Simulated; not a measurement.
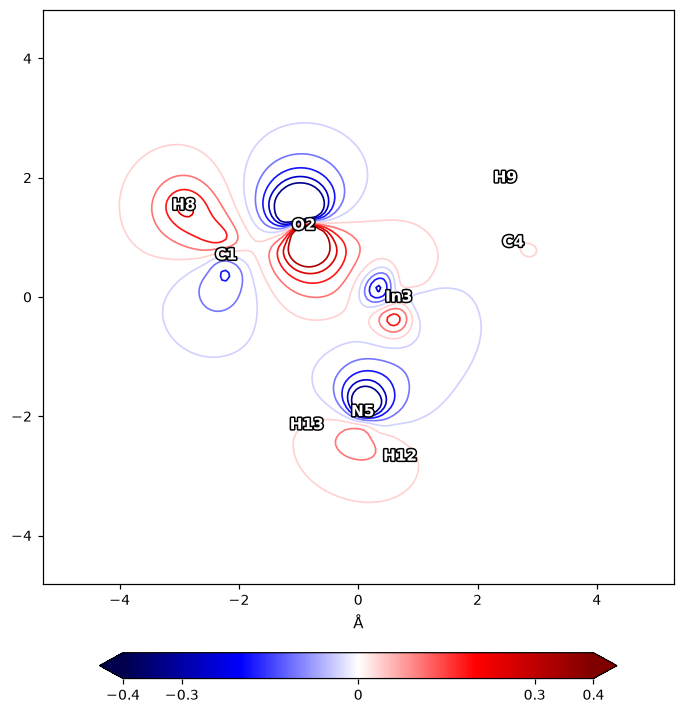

*C₂H₈InNO (SMILES C[O][In]([CH3])[NH2]). The HOMO−1 on the plane of atoms C1, O2 and In3 (values in Å⁻³ᐟ²; the overall sign is arbitrary).*

Geometry: PBE0-D4/def2-TZVP; core potentials replace the inner electrons of In.

These are results of RKS PBE0-D4/def2-TZVPP, not measurements.

Input

```
crystal:
  periodic: [false, false, false]
  atoms:
    - {symbol: C, position_ang: [-2.065536, 0.941015, 0.711063]}
    - {symbol: O, position_ang: [-1.267115, -0.203357, 0.770379]}
    - {symbol: In, position_ang: [0.508869, -0.302668, -0.139335]}
    - {symbol: C, position_ang: [1.572468, -2.137629, 0.002527]}
    - {symbol: N, position_ang: [0.832542, 1.396540, -1.176283]}
    - {symbol: H, position_ang: [-2.316392, 1.238717, -0.318510]}
    - {symbol: H, position_ang: [-1.601949, 1.812560, 1.199567]}
    - {symbol: H, position_ang: [-3.011942, 0.748479, 1.231266]}
    - {symbol: H, position_ang: [0.973961, -2.849781, 0.568820]}
    - {symbol: H, position_ang: [2.525855, -1.983083, 0.507760]}
    - {symbol: H, position_ang: [1.764945, -2.535338, -0.994009]}
    - {symbol: H, position_ang: [1.767078, 1.652860, -1.454285]}
    - {symbol: H, position_ang: [0.317217, 2.221675, -0.908959]}
basis:
  gaussian: {orbitals: def2-TZVPP}
hamiltonian: {xc: pbe0, dispersion: d4}
output: {orbitals: {seedname: orbitals}}
```

Run with:

```sh
dft run in.yaml --threads 2 --pin off --events-out ev --progress --plain --max-ram 32768MiB --backend cuda --devices 0, --max-vram 18GiB
```

### Describe this orbital and give its energy.

By Hirshfeld shares it lies mainly on O2 (about 45 %), N5 (about 15 %), In3 (about 10 %), C1 (about 10 %) and H6 (about 5 %). Its energy is −7.14 eV.

Run time: the PBE0-D4/def2-TZVPP single point behind this (13 atoms in its input) took 7 s of wall time on one NVIDIA H100 GPU, with 2 threads of AMD EPYC 7R13. The host and GPU were shared, so the time is rough. The program was a development build.
